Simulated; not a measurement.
**Run report: Ge, molecular dynamics (part 1 of 2)**

- system: Ge (defect cell, 17 atoms in the cell)
- method: DFT PBE-D3(BJ), scalar-relativistic, plane waves, PAW, no spin polarisation

It belongs to a series of runs on one base structure; here: dynamics from the last frame of the run before. Figures and captions count atoms from 1; the log counts them from 0 in places.

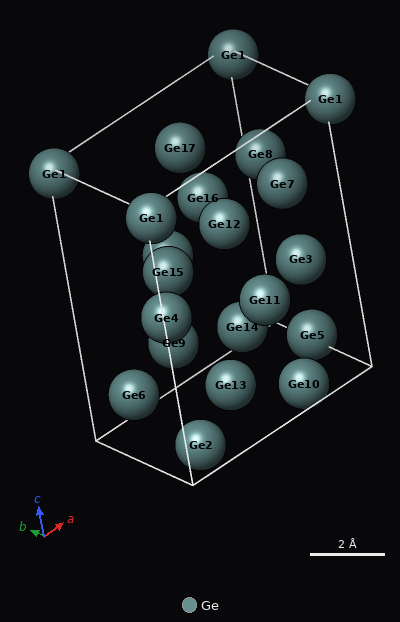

The input geometry (spheres-only view of the cell of the calculation, seen slightly off an axis; atoms are numbered from 1 in the order of the input). An atom can appear more than once, as a periodic image.

## The input
```yaml
accuracy: low
crystal:
  lattice:
    - [0.0, 5.66, 5.66]
    - [5.66, 0.0, 5.66]
    - [5.66, 5.66, 0.0]
  atoms:
    - { symbol: Ge, position: [0.0284688, 0.00197852, -0.03859426] }
    - { symbol: Ge, position: [0.14945158, 0.16992517, 0.05520168] }
    - { symbol: Ge, position: [-0.18929693, 0.15990982, 0.44602253] }
    - { symbol: Ge, position: [0.08468364, 0.15491188, 0.5492191] }
    - { symbol: Ge, position: [-0.04314619, 0.51264727, 0.05122545] }
    - { symbol: Ge, position: [0.06208787, 0.62231218, 0.20254528] }
    - { symbol: Ge, position: [-0.07825135, 0.46840966, 0.62424089] }
    - { symbol: Ge, position: [-0.04178513, 0.7368721, 0.67141238] }
    - { symbol: Ge, position: [0.42215386, -0.11729047, 0.19180988] }
    - { symbol: Ge, position: [0.67023876, 0.05680793, 0.07126219] }
    - { symbol: Ge, position: [0.50769835, -0.03602229, 0.46184861] }
    - { symbol: Ge, position: [0.45643506, 0.15305201, 0.72963809] }
    - { symbol: Ge, position: [0.44563055, 0.37758916, 0.11174113] }
    - { symbol: Ge, position: [0.59123267, 0.45722426, 0.24753578] }
    - { symbol: Ge, position: [0.33106, 0.59810788, 0.53694117] }
    - { symbol: Ge, position: [0.53867877, 0.52805485, 0.72983258] }
    - { symbol: Ge, position: [0.58129257, 0.77864064, 0.8518957] }
basis:
  ecutwfc: 420.0
kpoints:
  mp_grid: { grid: [2, 2, 2] }
hamiltonian:
  xc: pbe
  dispersion: d3bj
scf:
  occupations: { method: fermi_dirac, width: 0.05 }
  lower_state_search: "off"
md:
  timestep: 3
  n_steps: 300
  ensemble: nvt_langevin
  temperature: 1260.0
  initial_velocities: maxwell_boltzmann
  seed: 140603
  friction: 0.02
```

Hardware: 2 threads of Intel Xeon (Sapphire Rapids), 16 GiB of memory available, shared host.

Command:
```bash
dft run input.yaml --threads 2 --pin off --max-ram 5120MiB --backend cpu --events-out ev --progress --plain --runs-dir out
```

## Output
```
Warning: md: disabling space-group detection — thermal motion breaks the input geometry's symmetry, so no spatial operation reduces the k-mesh or symmetrises the density; time reversal is kept, so that k and −k are solved as one point where they differ and the mesh holds both, and exact exchange and, on two spinor components, a DFT+U term hold to it where the run has them: on two components no moment then forms, and a state that bears one, which a typed moment (crystal.atoms[].spin; refused beside efield: under a hybrid functional) reaches, can lie lower, under hf by electronvolts; crystal.symmetry.detect: false (a key that needs symmetry detection or time reversal refuses this as the deck is read) with time_reversal: false beside it drops time reversal too
Engine: dft, x86_64-unknown-linux-gnu
Pseudopotentials: kind: paw
Pseudopotential: Ge, paw, valence charge 14, recommended cutoff 420 eV (normal), Ge.paw
Functional definition: PBE
  parameter kappa = 0.804
  parameter beta = 0.06672455060314922
  exchange = pbe_x(kappa = kappa, mu = beta*pi^2/3)
  correlation = pbe_c(beta = beta)
Crystal: 17 atoms, lattice volume = 362.643 Å³
Basis set: ecut = 420 eV, 7119 PW (Γ), exchange–correlation on 108×108×108 points (8 copies of the dense FFT grid, shifted against one another)
Bands: 143, of which v1, the nominal top of the filled ones, is band 119 counted from 1 (118 counted from 0)
Symmetry: 1 space group operations
k-points: 8
Non-local potential: Ge, projectors of the file, l = 0: 2, l = 1: 2, l = 2: 3, l = 3: 1
PAW form: soft (Blöchl's): semilocal exchange-correlation on the pseudo side does not see the compensation charge
PAW one-centre angular grid: Ge, 590 points (default); XC on 64 Gauss nodes
Initial density: superposition of atomic densities (neutral atoms: chi_scale 0, normalization atom), corrected by the library's trained network
Initial wavefunctions: pseudopotential atomic-orbital guess
Functional: x = pbe(κ = 0.804, μ = 0.2195149727645171), c = pbe(β = 0.06672455060314922)
SCF iter   1: F=—  HF=-73013.061096 eV  |F-HF|=—  |Δ(HF+E_count)|=         —  Δρ=3.34e-3  dr2=9.66e-2  ethr=1.77e-3  ⟨swp⟩=6.0  Hψ=4055  notcnv=0  defer=4
preconditioner: auto → LDOS  [metal: Δε(μ)=0.009 eV  Ē_g=22.097 eV  σ=0.050 eV  W_gap=0.05  n_scr=112 (ndim 8)  ℏωp=30.1 eV  f_vac=0.012  D(μ)=7.63/eV (n_scr^D=58)  β→1.0]
SCF iter   2: F=—  HF=-73013.039588 eV  |F-HF|=—  |Δ(HF+E_count)|=   2.15e-2  Δρ=1.69e-3  dr2=1.63e-2  ethr=4.06e-5  ⟨swp⟩=3.0  Hψ=2355  notcnv=0  defer=109
SCF iter   3: F=—  HF=-73013.035652 eV  |F-HF|=—  |Δ(HF+E_count)|=   3.94e-3  Δρ=5.37e-4  dr2=2.18e-3  ethr=6.87e-6  ⟨swp⟩=2.0  Hψ=2067  notcnv=0  defer=109
SCF iter   4: F=—  HF=-73013.034966 eV  |F-HF|=—  |Δ(HF+E_count)|=   6.86e-4  Δρ=1.47e-4  dr2=1.48e-4  ethr=9.18e-7  ⟨swp⟩=2.0  Hψ=1990  notcnv=0  defer=109
SCF iter   5: F=—  HF=-73013.034967 eV  |F-HF|=—  |Δ(HF+E_count)|=   1.13e-6  Δρ=4.79e-5  dr2=9.86e-6  ethr=6.21e-8  ⟨swp⟩=3.0  Hψ=2442  notcnv=0  defer=109
SCF iter   6: F=—  HF=-73013.034928 eV  |F-HF|=—  |Δ(HF+E_count)|=   3.89e-5  Δρ=1.30e-5  dr2=8.88e-7  ethr=4.14e-9  ⟨swp⟩=2.0  Hψ=1990  notcnv=0  defer=109
SCF iter   7: F=—  HF=-73013.034929 eV  |F-HF|=—  |Δ(HF+E_count)|=   4.28e-7  Δρ=4.66e-6  dr2=1.17e-7  ethr=3.73e-10  ⟨swp⟩=3.0  Hψ=2243  notcnv=0  defer=109
SCF iter   8: F=-73013.034929 eV  HF=-73013.034929 eV  |F-HF|=1.98e-9  |Δ(HF+E_count)|=   5.49e-8  Δρ=1.27e-6  dr2=9.80e-9  ethr=7.14e-12  ⟨swp⟩=4.0  Hψ=3365  notcnv=0
WARN: dispersion: an atom stands within reach of a switch of its C6 between two reference coordination numbers of its element: through that C6 alone, e_disp changes by 0.025 eV or more while the distances to its neighbours run over a stretch of 0.05 Å that contains this geometry (sites counted from 0 in the run's list of atoms or, in a supercell that it derives, in that cell's: here a list of 17) — site 3 (Ge): coordination number 3.562 (about 3.29 to 3.83 with every neighbour 0.05 Å farther or nearer), switch near 3.408 between the references 3.897 (weight 0.77) and 2.919 (weight 0.23), e_disp changing by some 0.04 eV; site 10 (Ge): coordination number 3.766 (about 3.32 to 4.22 with every neighbour 0.05 Å farther or nearer), switch near 3.408 between the references 3.897 (weight 0.94) and 2.919 (weight 0.06), e_disp changing by some 0.05 eV; some 0.09 eV in sum. This is how the published method behaves, and the energy and the forces stay consistent. Where you compare this geometry's total energy with another's, compare their components.e_disp too, and, where the geometries are yours to choose, keep both on one side of the switch, which a site's coordination number tells: a relaxation that ends in reach of it can search the other side under relax.adjacent_minimum: search, except where no move that the cell, the constraints and the symmetry allow carries the atom there
SCF 1 converged in 8 iterations: F = -73013.034929 eV  dr2 = 9.80e-9
  greatest PAW one-centre occupation: 0.998 electrons in one spin orbital (limit 2), on the Ge atom at site 10 (counted from 0), in its partial waves of l = 2
md step     0: t =     0.00 fs  T =  1185.9 K  F+E_penalty+E_count = -73013.03492877 eV  E_kin = 2.605882 eV  (8 SCF iters)
Initial density: handed on by an earlier stage of this run
Initial wavefunctions: those handed on with the density
iter 1 solved again at ethr=3.97e-6 eV; its pass at ethr=3.10e-3 eV (dr2=9.45e-3 eV) is discarded
SCF iter   1: F=—  HF=-73012.938792 eV  |F-HF|=—  |Δ(HF+E_count)|=         —  Δρ=1.34e-3  dr2=9.55e-3  ethr=3.97e-6  ⟨swp⟩=2.4  Hψ=5927  notcnv=0
preconditioner: auto → LDOS  [metal: Δε(μ)=0.036 eV  Ē_g=22.093 eV  σ=0.050 eV  W_gap=0.18  n_scr=112 (ndim 8)  ℏωp=30.1 eV  f_vac=0.015  D(μ)=7.73/eV (n_scr^D=58)  β→1.0]
SCF iter   2: F=—  HF=-73012.937871 eV  |F-HF|=—  |Δ(HF+E_count)|=   9.21e-4  Δρ=5.04e-4  dr2=1.91e-3  ethr=3.97e-6  ⟨swp⟩=2.6  Hψ=1962  notcnv=0
SCF iter   3: F=—  HF=-73012.937450 eV  |F-HF|=—  |Δ(HF+E_count)|=   4.21e-4  Δρ=1.71e-4  dr2=3.38e-4  ethr=8.03e-7  ⟨swp⟩=2.0  Hψ=2101  notcnv=0
SCF iter   4: F=—  HF=-73012.937385 eV  |F-HF|=—  |Δ(HF+E_count)|=   6.50e-5  Δρ=4.68e-5  dr2=2.37e-5  ethr=1.42e-7  ⟨swp⟩=2.0  Hψ=1315  notcnv=0
SCF iter   5: F=—  HF=-73012.937367 eV  |F-HF|=—  |Δ(HF+E_count)|=   1.81e-5  Δρ=1.29e-5  dr2=1.32e-6  ethr=9.94e-9  ⟨swp⟩=2.8  Hψ=2015  notcnv=0
SCF iter   6: F=—  HF=-73012.937330 eV  |F-HF|=—  |Δ(HF+E_count)|=   3.64e-5  Δρ=3.15e-6  dr2=4.98e-8  ethr=5.54e-10  ⟨swp⟩=2.0  Hψ=2070  notcnv=0
SCF iter   7: F=-73012.937330 eV  HF=-73012.937330 eV  |F-HF|=1.02e-10  |Δ(HF+E_count)|=   9.36e-9  Δρ=1.20e-6  dr2=6.67e-9  ethr=7.14e-12  ⟨swp⟩=4.0  Hψ=3364  notcnv=0
WARN: dispersion: an atom stands within reach of a switch of its C6 between two reference coordination numbers of its element: through that C6 alone, e_disp changes by 0.025 eV or more while the distances to its neighbours run over a stretch of 0.05 Å that contains this geometry (sites counted from 0 in the run's list of atoms or, in a supercell that it derives, in that cell's: here a list of 17) — site 3 (Ge): coordination number 3.572 (about 3.30 to 3.85 with every neighbour 0.05 Å farther or nearer), switch near 3.408 between the references 3.897 (weight 0.78) and 2.919 (weight 0.22), e_disp changing by some 0.04 eV; site 10 (Ge): coordination number 3.803 (about 3.35 to 4.25 with every neighbour 0.05 Å farther or nearer), switch near 3.408 between the references 3.897 (weight 0.96) and 2.919 (weight 0.04), e_disp changing by some 0.05 eV; some 0.08 eV in sum. This is how the published method behaves, and the energy and the forces stay consistent. Where you compare this geometry's total energy with another's, compare their components.e_disp too, and, where the geometries are yours to choose, keep both on one side of the switch, which a site's coordination number tells: a relaxation that ends in reach of it can search the other side under relax.adjacent_minimum: search, except where no move that the cell, the constraints and the symmetry allow carries the atom there
SCF 2 converged in 7 iterations: F = -73012.937330 eV  dr2 = 6.67e-9
md step     1: t =     3.00 fs  T =   847.7 K  F+E_penalty+E_count = -73012.93733049 eV  E_kin = 1.862852 eV  (7 SCF iters)
[... from here on the SCF iterations and repeated set-up lines of each step are left out, up to the last step ...]
SCF 3 converged in 7 iterations: F = -73012.856436 eV  dr2 = 5.42e-9
md step     2: t =     6.00 fs  T =   931.3 K  F+E_penalty+E_count = -73012.85643562 eV  E_kin = 2.046492 eV  (7 SCF iters)
md step     3: t =     9.00 fs  T =   975.8 K  F+E_penalty+E_count = -73012.80740548 eV  E_kin = 2.144231 eV  (7 SCF iters)
md step     4: t =    12.00 fs  T =  1025.9 K  F+E_penalty+E_count = -73012.78625174 eV  E_kin = 2.254321 eV  (7 SCF iters)
md step     5: t =    15.00 fs  T =   922.0 K  F+E_penalty+E_count = -73012.77245006 eV  E_kin = 2.026108 eV  (5 SCF iters)
md step     6: t =    18.00 fs  T =  1053.4 K  F+E_penalty+E_count = -73012.75178965 eV  E_kin = 2.314825 eV  (6 SCF iters)
md step     7: t =    21.00 fs  T =   884.6 K  F+E_penalty+E_count = -73012.72894012 eV  E_kin = 1.943860 eV  (6 SCF iters)
md step     8: t =    24.00 fs  T =   926.6 K  F+E_penalty+E_count = -73012.72063635 eV  E_kin = 2.036172 eV  (6 SCF iters)
md step     9: t =    27.00 fs  T =   882.9 K  F+E_penalty+E_count = -73012.71637664 eV  E_kin = 1.940029 eV  (6 SCF iters)
md step    10: t =    30.00 fs  T =  1036.2 K  F+E_penalty+E_count = -73012.70585993 eV  E_kin = 2.276912 eV  (7 SCF iters)
md step    11: t =    33.00 fs  T =  1287.6 K  F+E_penalty+E_count = -73012.70972787 eV  E_kin = 2.829317 eV  (6 SCF iters)
md step    12: t =    36.00 fs  T =  1218.6 K  F+E_penalty+E_count = -73012.72948747 eV  E_kin = 2.677749 eV  (6 SCF iters)
md step    13: t =    39.00 fs  T =  1145.0 K  F+E_penalty+E_count = -73012.74696865 eV  E_kin = 2.516002 eV  (6 SCF iters)
md step    14: t =    42.00 fs  T =  1286.0 K  F+E_penalty+E_count = -73012.76549738 eV  E_kin = 2.825911 eV  (6 SCF iters)
md step    15: t =    45.00 fs  T =  1270.6 K  F+E_penalty+E_count = -73012.78980957 eV  E_kin = 2.792132 eV  (6 SCF iters)
md step    16: t =    48.00 fs  T =  1174.6 K  F+E_penalty+E_count = -73012.80490761 eV  E_kin = 2.581067 eV  (6 SCF iters)
md step    17: t =    51.00 fs  T =   999.5 K  F+E_penalty+E_count = -73012.81218203 eV  E_kin = 2.196216 eV  (6 SCF iters)
md step    18: t =    54.00 fs  T =   974.0 K  F+E_penalty+E_count = -73012.82037034 eV  E_kin = 2.140206 eV  (6 SCF iters)
md step    19: t =    57.00 fs  T =  1170.9 K  F+E_penalty+E_count = -73012.82333580 eV  E_kin = 2.572975 eV  (6 SCF iters)
md step    20: t =    60.00 fs  T =  1292.6 K  F+E_penalty+E_count = -73012.80863956 eV  E_kin = 2.840465 eV  (7 SCF iters)
md step    21: t =    63.00 fs  T =  1350.2 K  F+E_penalty+E_count = -73012.76073267 eV  E_kin = 2.967046 eV  (6 SCF iters)
md step    22: t =    66.00 fs  T =  1293.4 K  F+E_penalty+E_count = -73012.68730395 eV  E_kin = 2.842086 eV  (6 SCF iters)
md step    23: t =    69.00 fs  T =  1211.6 K  F+E_penalty+E_count = -73012.59628070 eV  E_kin = 2.662488 eV  (6 SCF iters)
SCF 300 converged in 6 iterations: F = -73012.488288 eV  dr2 = 1.38e-9
md step   299: t =   897.00 fs  T =  1117.3 K  F+E_penalty+E_count = -73012.48828759 eV  E_kin = 2.455199 eV  (6 SCF iters)
iter 1 solved again at ethr=2.47e-6 eV; its pass at ethr=3.10e-3 eV (dr2=5.88e-3 eV) is discarded
```

The PBE-D3(BJ) dynamics run behind this (17 atoms in its input) took 39 min of wall time on 2 threads of Intel Xeon Platinum 8488C (Sapphire Rapids). The machine was shared, so the time is rough. The program was a development build.
